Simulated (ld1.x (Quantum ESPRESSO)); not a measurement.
**Run report: Xe, pseudopotential generation**

System: xenon (Xe, Z = 54), core [Kr] 4d10, reference valence 5s2 5p6, valence charge 8.
Method: PAW potential, PBE, scalar-relativistic, made with ld1.x (Quantum ESPRESSO) 7.5.

## Input
```
 &input
   title='Xe', zed=54., rel=1, dft='PBE', iswitch=3,
   config='[Kr] 4d10 5s2 5p6',
   nld=2, rlderiv=1.90, eminld=-3.0, emaxld=5.0, deld=0.02
 /
 &inputp
   pseudotype=3, lpaw=.true., tm=.true., lloc=-1, rcloc=1.65,
   nlcc=.true., new_core_ps=.true., rcore=1.40,
   which_augfun='BESSEL', rmatch_augfun=1.25,
   file_pseudopw='Xe.UPF', file_wfcaegen='ae.wfc', file_wfcncgen='nc.wfc', file_beta='beta', file_chi='chi', file_wfcusgen='us.wfc'
 /
4
5S  1  0   2.00   0.00  1.30  1.60  0.0
5S  1  0   0.00  -1.05  1.30  1.60  0.0
5P  2  1   6.00   0.00  1.45  1.75  0.0
5P  2  1   0.00   1.10  1.45  1.75  0.0
 &test
   configts(1)='5s2 5p6'
 /
```

Hardware: 1 CPU thread, shared host.

Run as:
```bash
ld1.x < Xe.in > Xe.out
```

## The program's output
```
     Program LD1 v.7.5
     --------------------------- All-electron run ----------------------------

     Xe
     scalar relativistic calculation

     atomic number is 54.00
     dft =PBE   lsd =0 sic =0 latt =0  beta=0.20 tr2=1.0E-14
     Exchange-correlation= PBE
                           (   1   4   3   4   0   0   0)
     mesh =1249 r(mesh) = 100.58629 a.u. xmin = -7.00 dx = 0.01250
     1 Ry =  13.60569312 eV, c = 137.03599908

     n l     nl                  e(Ry)          e(Ha)          e(eV)
     1 0     1S 1( 2.00)     -2526.4007     -1263.2004    -34373.4330
     2 0     2S 1( 2.00)      -393.1833      -196.5917     -5349.5317
     2 1     2P 1( 6.00)      -352.7871      -176.3936     -4799.9136
     3 0     3S 1( 2.00)       -80.4220       -40.2110     -1094.1965
     3 1     3P 1( 6.00)       -67.3771       -33.6886      -916.7128
     4 0     4S 1( 2.00)       -14.5129        -7.2564      -197.4576
     4 1     4P 1( 6.00)       -10.3830        -5.1915      -141.2679
     3 2     3D 1(10.00)       -48.0391       -24.0195      -653.6050
     4 2     4D 1(10.00)        -4.3646        -2.1823       -59.3839
     5 0     5S 1( 2.00)        -1.4510        -0.7255       -19.7418
     5 1     5P 1( 6.00)        -0.6052        -0.3026        -8.2343

     final scf error:  5.1E-15 reached in  25 iterations

     Etot =  -14894.609192 Ry,   -7447.304596 Ha, -202651.481857 eV

     Ekin =   15663.703198 Ry,    7831.851599 Ha,  213115.538880 eV
     Encl =  -36050.884928 Ry,  -18025.442464 Ha, -490497.277146 eV
     Eh   =    5865.745220 Ry,    2932.872610 Ha,   79807.529395 eV
     Exc  =    -373.172681 Ry,    -186.586341 Ha,   -5077.272986 eV

     normalization and overlap integrals

     s(1S/1S) =  1.000000  <r> =   0.0267  <r2> =    0.0010  r(max) =   0.0172
     s(2S/2S) =  1.000000  <r> =   0.1146  <r2> =    0.0155  r(max) =   0.0964
     s(2P/2P) =  1.000000  <r> =   0.1003  <r2> =    0.0123  r(max) =   0.0780
     s(3S/3S) =  1.000000  <r> =   0.3064  <r2> =    0.1073  r(max) =   0.2790
     s(3P/3P) =  1.000000  <r> =   0.3044  <r2> =    0.1074  r(max) =   0.2721
     s(4S/4S) =  1.000000  <r> =   0.7167  <r2> =    0.5800  r(max) =   0.6610
     s(4P/4P) =  1.000000  <r> =   0.7649  <r2> =    0.6661  r(max) =   0.6949
     s(3D/3D) =  1.000000  <r> =   0.2809  <r2> =    0.0933  r(max) =   0.2256
     s(4D/4D) =  1.000000  <r> =   0.8768  <r2> =    0.8980  r(max) =   0.7490
     s(5S/5S) =  1.000000  <r> =   1.8617  <r2> =    3.9258  r(max) =   1.6258
     s(5P/5P) =  1.000000  <r> =   2.3133  <r2> =    6.1813  r(max) =   1.9127

     ------------------------ End of All-electron run ------------------------

     --------------------- Generating PAW atomic setup --------------------

      Generating local potential from pseudized AE potential:
      Matching radius rcloc =   1.6500

      Local pseudo, rcloc= 1.667 Estimated cut-off energy=     8.98 Ry

      Computing core charge for nlcc:

       r > 1.42 : true rho core
      Core charge pseudized with two Bessel functions
      Integrated core pseudo-charge :  15.35
      Wfc-us  5S rcutus= 1.586  Estimated cut-off energy=    17.44 Ry
      Wfc-us  5S rcutus= 1.586  Estimated cut-off energy=    17.95 Ry
      Wfc-us  5P rcutus= 1.752  Estimated cut-off energy=    23.81 Ry
      Wfc-us  5P rcutus= 1.752  Estimated cut-off energy=    26.28 Ry

     Required augmentation: BESSEL   radius:    1.250000
     Suggested rho cutoff for augmentation:  34.85 Ry

 %%%%%%%%%%%%%%%%%%%%%%%%%%%%%%%%%%%%%%%%%%%%%%%%%%%%%%%%%%%%%%%%%%%%%%%%%%%%%%
     Error in routine new_paw_hamiltonian (1):
     negative rho
 %%%%%%%%%%%%%%%%%%%%%%%%%%%%%%%%%%%%%%%%%%%%%%%%%%%%%%%%%%%%%%%%%%%%%%%%%%%%%%

     stopping ...
```

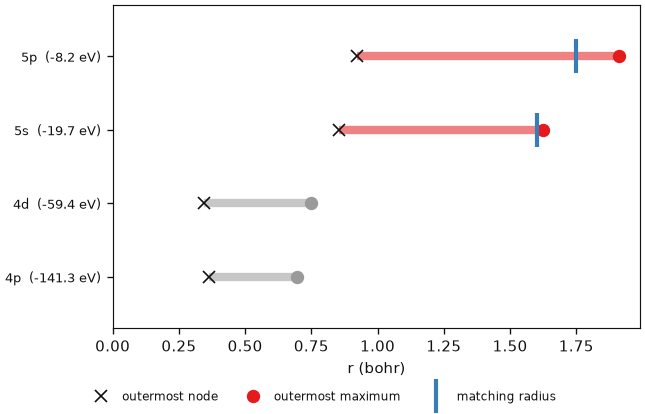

Outer shells of the all-electron reference atom: each bar runs from the outermost node (or the nucleus) to the outermost maximum of u(r); the tick is the radius chosen for the pseudo-wave. Shells without a tick have no pseudo-wave of their own. Levels, nodes and maxima are from ld1.x, scalar-relativistic.

- Radii against the shells: 5s: 1.60 bohr, between node and maximum; 5p: 1.75 bohr, between node and maximum.

## Outcome

| quantity | value |
| --- | --- |
| outcome | ended with an error |

## What went wrong

The generator stopped with the message “new_paw_hamiltonian: negative rho”. In words: the spherical valence density built from the smooth waves and the augmentation charge turned negative at some radius.

Run time: the run behind this lasted 0.16 s of wall time on one thread (processor not recorded).
